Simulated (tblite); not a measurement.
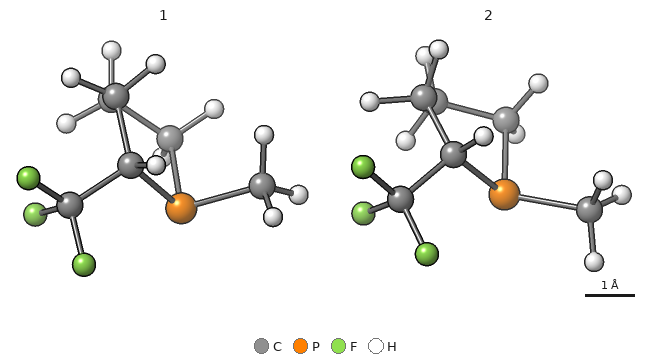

Two geometries of C6H10F3P, drawn at one scale. One is the start of a relaxation, the other its converged end. A ball-and-stick model, seen from a free direction.

Computed with GFN2-xTB geometry optimisation, gas phase (tblite 0.8.0). 

Q: Which one is relaxed?

A: Structure 1 is the relaxed one. After 134 geometry steps the energy has fallen by 89.9 kJ/mol. The largest move after the best rigid fit is that of an H atom, 1.22 Å. By element the largest moves are H 1.22 Å, F 0.59 Å, C 0.50 Å, P 0.29 Å. Near-neighbour distances that change, for instance: C–C 1.487 → 1.531 Å, C–F 1.385 → 1.343 Å, C–H 1.119 → 1.091 Å, C–C 1.504 → 1.526 Å. Bond angles that change, for instance: C–P–C 112.2° → 96.9°, P–C–C 95.0° → 107.4°, C–P–C 107.6° → 99.0°. Groups turn about C–P by about 35°, C–P by about 30°, C–P by about 30°.
